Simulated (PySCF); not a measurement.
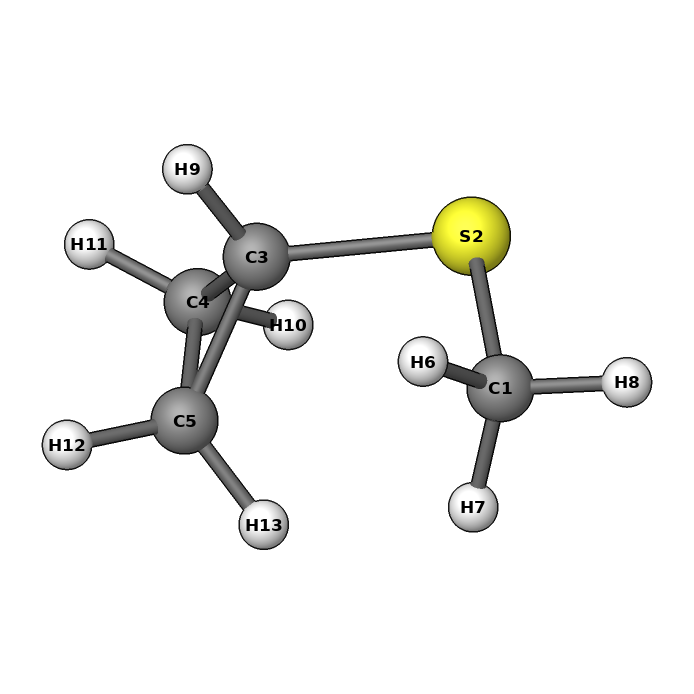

The questions are on isotropic NMR shieldings of the H atoms. Geometry: an image of a reaction path computed with GFN2-xTB, not a minimum. Method: GIAO PBE0/pcSseg-1 NMR shielding, non-relativistic, gas phase (PySCF 2.14.0).

List the isotropic NMR shieldings of the H atoms.

| atom | σ (ppm) |
| --- | --- |
| H6 | 29.64 |
| H7 | 29.56 |
| H8 | 30.05 |
| H9 | 29.44 |
| H10 | 31.04 |
| H11 | 30.81 |
| H12 | 31.11 |
| H13 | 31.22 |

The PBE0/pcSseg-1 NMR shielding run behind this (13 atoms in its input) needed 8.8 s of wall time on one thread of Intel Xeon Platinum 8375C, with a peak memory of 0.65 GiB. The host was shared with other jobs, which can slow a run.
